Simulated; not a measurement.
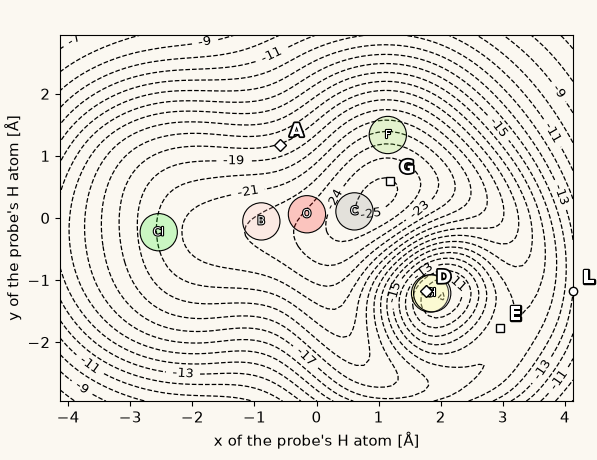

CHBClFOS (SMILES FC1(S)OB1Cl) with the probe H2. The probe is moved over a plane parallel to the molecule's main plane, 3.70 Å above it. Coordinates scanned: (1) x of the probe's H atom; (2) y of the probe's H atom. Nothing is relaxed (molecule and probe rigid, the probe upright with H nearest the plane). The scan uses a 15 × 11 grid. Points are written as (first, second). Energies are in meV, from molecule and probe far apart, each relaxed in its own basis (no counterpoise correction). Computed with an electronic-structure code, RKS B3LYP-D4/def2-SVPD.

The picture shows contour lines labelled in meV, labelled circles for the molecule's atoms, projected on the plane, lettered points. Between grid points the surface is interpolated.

Is E the lowest point of the computed grid?

Answer. No. E lies 9.4 meV above the lowest grid point, which is at (1.18 Å, 0.59 Å).

Rank the lettered points by energy, lowest first.

Answer. G (−25.1 meV), A (−18.1 meV), E (−15.7 meV), L (−13.0 meV), D (−10.7 meV).

The run behind this (9 atoms in its input) took 13 min on one thread of AMD EPYC 9R45 (Zen 5). The command was `dft run input.yaml --threads 1 --pin off --max-ram 2560MiB --backend cpu --events-out ev --progress --plain --runs-dir out`. The host was shared with other jobs. The program was a development build.
